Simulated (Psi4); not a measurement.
**Single-point calculation, with input and output: ZnH2**

- system: ZnH2, SMILES [H][Zn][H]
- method: r2SCAN50/cc-pwCVTZ, RKS, dispersion D4 (Psi4 1.11)

The geometry comes from this level: GFN2-xTB.

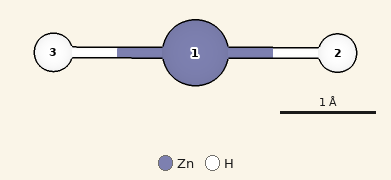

Figure 1. The input geometry (ball-and-stick view, seen on its broad side; atoms are numbered from 1 in the order of the input). Sticks mark near contacts. Bond lengths as drawn: H–Zn 1.50 Å.

**The input (h2zn.json)**
```
{
 "schema_name": "qcschema_input",
 "schema_version": 1,
 "molecule": {
  "schema_name": "qcschema_molecule",
  "schema_version": 2,
  "symbols": ["Zn", "H", "H"],
  "geometry": [0.00039684, 0.00022677, -0.00015118, -0.03424184, -0.04221648, 2.83251049, 0.03386389, 0.04198971, -2.83235931],
  "molecular_charge": 0,
  "molecular_multiplicity": 1,
  "fix_symmetry": "c1"
 },
 "driver": "energy",
 "model": {
  "method": "r2scan50-d4",
  "basis": "cc-pwCVTZ"
 },
 "keywords": {
  "scf_type": "pk"
 }
}
```

Command:
```bash
psi4 --qcschema h2zn.json -n 1 --memory 1600MB
```

**What the program printed**
```
Psi4 1.11 release

   => Loading Basis Set <=

    Name: CC-PWCVTZ
    Role: ORBITAL
    Keyword: BASIS

   => R2SCAN50-D4(BJ,EEQ)ATM: Empirical Dispersion <=

        a1 =       0.457400
        a2 =       5.896900
       alp =      16.000000
        s6 =       1.000000
        s8 =       1.047100
        s9 =       1.000000
        ga =       3.000000
        gc =       2.000000
        wf =       6.000000

         ---------------------------------------------------------
                                   SCF
                              RKS Reference
                        1 Threads,   1525 MiB Core
         ---------------------------------------------------------

  ==> Geometry <==

    Molecular point group: c1
    Full point group: Cs

    Geometry (in Bohr), charge = 0, multiplicity = 1:

       Center              X                  Y                   Z               Mass
    ------------   -----------------  -----------------  -----------------  -----------------
         ZN          -0.000020705477    -0.000006931551    -0.000000000000    63.929142010000
         H            0.051202339198     2.832721365339     0.000000000000     1.007825032230
         H           -0.049888933236    -2.832281677774    -0.000000000000     1.007825032230

  Running in c1 symmetry.

  Rotational constants: A = 67967641.95113  B =      3.72135  C =      3.72135 [cm^-1]
  Rotational constants: A = 2037618644499.19238  B = 111563.26501  C = 111563.25890 [MHz]
  Nuclear repulsion =   21.355811382575062

  Charge       = 0
  Multiplicity = 1
  Electrons    = 32
  Nalpha       = 16
  Nbeta        = 16

  ==> Algorithm <==

  SCF Algorithm Type is PK.
  DIIS enabled.
  MOM disabled.
  Fractional occupation disabled.
  Guess Type is SAD.
  Energy threshold   = 1.00e-06
  Density threshold  = 1.00e-06
  Integral threshold = 1.00e-12

  ==> Primary Basis <==

  Basis Set: CC-PWCVTZ
    Blend: CC-PWCVTZ
    Number of shells: 40
    Number of basis functions: 130
    Number of Cartesian functions: 159
    Spherical Harmonics?: true
    Max angular momentum: 4

  ==> DFT Potential <==

   => LibXC <=

    Version 7.1.2

   => Composite Functional: R2SCAN50-D4BJEEQATM <=

    R2SCAN50-d4bjeeqatm Hyb-GGA Exchange-Correlation Functional

    Deriv               =              1
    GGA                 =           TRUE
    Meta                =           TRUE

    Exchange Hybrid     =           TRUE
    MP2 Hybrid          =          FALSE

   => Exchange Functionals <=

    0.5000   Re-regularized SCAN exchange by Furness et al

   => Exact (HF) Exchange <=

    0.5000               HF

   => Correlation Functionals <=

    1.0000   Re-regularized SCAN correlation by Furness et al

   => LibXC Density Thresholds  <==

    XC_HYB_MGGA_XC_R2SCAN50:  1.00E-15

   => Molecular Quadrature <=

    Radial Scheme          =       TREUTLER
    Pruning Scheme         =           NONE
    Nuclear Scheme         =       TREUTLER

    Blocking Scheme        =         OCTREE
    BS radius alpha        =              1
    Pruning alpha          =              1
    Radial Points          =             75
    Spherical Points       =            302
    Total Points           =          65884
    Total Blocks           =            579
    Max Points             =            252
    Max Functions          =            130
    Weights Tolerance      =       1.00E-15

  ==> Integral Setup <==

  Using in-core PK algorithm.
   Calculation information:
      Number of atoms:                   3
      Number of AO shells:              40
      Number of primitives:            240
      Number of atomic orbitals:       159
      Number of basis functions:       130

      Integral cutoff                 1.00e-12
      Number of threads:                 1

  Performing in-core PK
  Using 72513740 doubles for integral storage.
  We computed 336494 shell quartets total.
  Whereas there are 336610 unique shell quartets.

  ==> DiskJK: Disk-Based J/K Matrices <==

    J tasked:                  Yes
    K tasked:                  Yes
    wK tasked:                  No
    Memory [MiB]:             1029
    Schwarz Cutoff:          1E-12

  Cached 20.0% of DFT collocation blocks in 0.092 [GiB].

  Minimum eigenvalue in the overlap matrix is 3.1455847393E-04.
  Reciprocal condition number of the overlap matrix is 7.3467270290E-05.
    Using symmetric orthogonalization.

  ==> Pre-Iterations <==

  SCF Guess: Superposition of Atomic Densities via on-the-fly atomic UHF (no occupation information).

   -------------------------
    Irrep   Nso     Nmo
   -------------------------
     A        130     130
   -------------------------
    Total     130     130
   -------------------------

  ==> Iterations <==

                        Total Energy        Delta E     RMS |[F,P]|

   @RKS iter SAD: -1777.08189726209457   -1.77708e+03   0.00000e+00
   @RKS iter   1: -1778.06963868546904   -9.87741e-01   3.39855e-02 ADIIS/DIIS
   @RKS iter   2: -1735.53052819968639    4.25391e+01   7.10758e-02 ADIIS/DIIS
   @RKS iter   3: -1780.32705781300888   -4.47965e+01   1.10840e-02 ADIIS/DIIS
   @RKS iter   4: -1780.50439867020418   -1.77341e-01   1.28303e-03 ADIIS/DIIS
   @RKS iter   5: -1780.51106257143078   -6.66390e-03   4.05926e-04 ADIIS/DIIS
   @RKS iter   6: -1780.51138786853699   -3.25297e-04   1.32143e-04 ADIIS/DIIS
   @RKS iter   7: -1780.51142753170552   -3.96632e-05   1.10139e-05 DIIS
   @RKS iter   8: -1780.51142788272250   -3.51017e-07   1.92795e-06 DIIS
   @RKS iter   9: -1780.51142789426990   -1.15474e-08   9.58850e-08 DIIS
  Energy and wave function converged.

  ==> Post-Iterations <==

   Electrons on quadrature grid:
      Ntotal   =   31.9999998811 ; deviation = -1.189e-07

    Orbital Energies [Eh]
    ---------------------

    Doubly Occupied:

       1A   -350.002516     2A    -43.215279     3A    -37.977404
       4A    -37.977404     5A    -37.974566     6A     -5.227649
       7A     -3.522718     8A     -3.522718     9A     -3.518232
      10A     -0.650725    11A     -0.641140    12A     -0.641140
      13A     -0.635318    14A     -0.635318    15A     -0.407467
      16A     -0.343904

    Virtual:

      17A      0.004392    18A      0.004392    19A      0.068222
      20A      0.097238    21A      0.125080    22A      0.211231
      23A      0.211231    24A      0.330021    25A      0.418986
      26A      0.505233    27A      0.505233    28A      0.520424
      29A      0.556388    30A      0.584854    31A      0.584862
      32A      0.798959    33A      0.798959    34A      0.953946
      35A      0.992775    36A      0.992775    37A      1.014399
      38A      1.115340    39A      1.115340    40A      1.499458
      41A      1.549967    42A      2.418838    43A      2.418838
      44A      2.453721    45A      2.453724    46A      2.478798
      47A      2.785485    48A      2.852655    49A      3.143728
      50A      3.143729    51A      3.182188    52A      3.298695
      53A      3.298724    54A      3.370327    55A      3.370359
      56A      3.642787    57A      3.642787    58A      3.727136
      59A      3.804957    60A      3.804958    61A      3.978967
      62A      3.978968    63A      4.034222    64A      4.051217
      65A      4.051218    66A      4.123612    67A      4.123612
      68A      4.163643    69A      4.163644    70A      4.264441
      71A      4.606431    72A      4.620052    73A      4.620052
      74A      5.244849    75A      5.642934    76A      7.495876
      77A      7.495878    78A      7.617010    79A      7.617010
      80A      8.122241    81A     12.582604    82A     12.582604
      83A     12.593716    84A     12.593717    85A     12.741209
      86A     12.741209    87A     13.251440    88A     14.113321
      89A     14.113321    90A     14.319939    91A     15.650363
      92A     16.064300    93A     16.064303    94A     16.068986
      95A     16.068986    96A     16.072024    97A     16.072027
      98A     16.084603    99A     16.084603   100A     16.157973
     101A     20.311961   102A     20.311964   103A     20.388536
     104A     20.388536   105A     20.725333   106A     34.884945
     107A     34.884945   108A     34.892040   109A     34.892041
     110A     34.979302   111A     34.979302   112A     35.299543
     113A     43.988154   114A     43.988155   115A     43.992718
     116A     43.992718   117A     43.995594   118A     43.995595
     119A     44.003009   120A     44.003009   121A     44.039417
     122A     46.426541   123A     46.426541   124A     46.593621
     125A     52.395724   126A     52.395725   127A     52.455646
     128A     52.455646   129A     52.735989   130A     96.360856

    Final Occupation by Irrep:
              A
    DOCC [    16 ]
    NA   [    16 ]
    NB   [    16 ]

  @RKS Final Energy: -1780.51142789426990

   => Energetics <=

    Nuclear Repulsion Energy =             21.3558113825750624
    One-Electron Energy =               -2526.8995743953691999
    Two-Electron Energy =                 761.7291103732915190
    DFT Exchange-Correlation Energy =     -36.6965113706396409
    Empirical Dispersion Energy =          -0.0002638841277945
    VV10 Nonlocal Energy =                  0.0000000000000000
    Total Energy =                      -1780.5114278942701276

Computation Completed

Properties will be evaluated at   0.000000,   0.000000,   0.000000 [a0]

Properties computed using the SCF density matrix

 Multipole Moments:

 ------------------------------------------------------------------------------------
     Multipole            Electronic (a.u.)      Nuclear  (a.u.)        Total (a.u.)
 ------------------------------------------------------------------------------------

 L = 1.  Multiply by 2.5417464519 to convert [e a0] to [Debye]
 Dipole X            :         -0.0011478            0.0006922           -0.0004555
 Dipole Y            :         -0.0004148            0.0002317           -0.0001831
 Dipole Z            :         -0.0000000            0.0000000           -0.0000000
 Magnitude           :                                                    0.0004910

 ------------------------------------------------------------------------------------

	total time  =        183 seconds =       3.05 minutes

    Psi4 run time: 0:03:03.43
```

**File result.json**
```
{
 "driver": "energy",
 "model": {
  "method": "r2scan50-d4",
  "basis": "cc-pwCVTZ"
 },
 "success": true,
 "return_result": -1780.51142789427,
 "properties": {
  "calcinfo_nbasis": 130,
  "calcinfo_nmo": 130,
  "calcinfo_nalpha": 16,
  "calcinfo_nbeta": 16,
  "calcinfo_natom": 3,
  "nuclear_repulsion_energy": 21.355811382575062,
  "return_energy": -1780.51142789427,
  "scf_one_electron_energy": -2526.899574395369,
  "scf_two_electron_energy": 761.7291103732915,
  "scf_xc_energy": -36.69651137063964,
  "scf_dispersion_correction_energy": -0.0002638841277944719,
  "scf_dipole_moment": [-0.00045553443333800313, -0.00018309978777068803, -4.382496209878421e-14],
  "scf_total_energy": -1780.51142789427,
  "scf_iterations": 9
 }
}
```

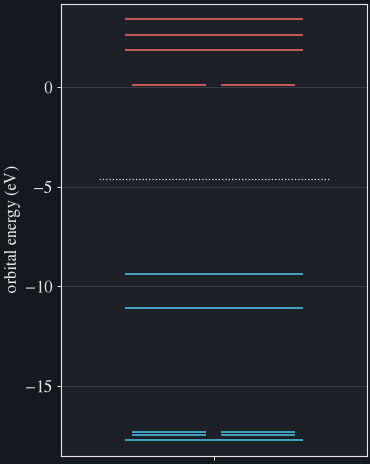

Figure 2. Orbital energies near the frontier; the dotted line parts filled from empty levels, and levels within 0.02 eV of each other stand side by side. Highest filled −9.36 eV, lowest empty 0.12 eV, 9.48 eV apart.

**Key numbers**

| quantity | value |
| --- | --- |
| outcome | converged |
| total energy | −1780.511428 hartree |
| dispersion energy | −0.000264 hartree |
| basis functions | 130 |
| HOMO | −9.36 eV |
| LUMO | 0.12 eV |
| dipole moment | 0.00 D |
| hardware | 1 thread of Intel Xeon @ 2.50GHz (Skylake/Cascade Lake), 64 GiB of memory available, shared host |
| wall time | 3.1 min |
| peak memory | 1.9 GiB |
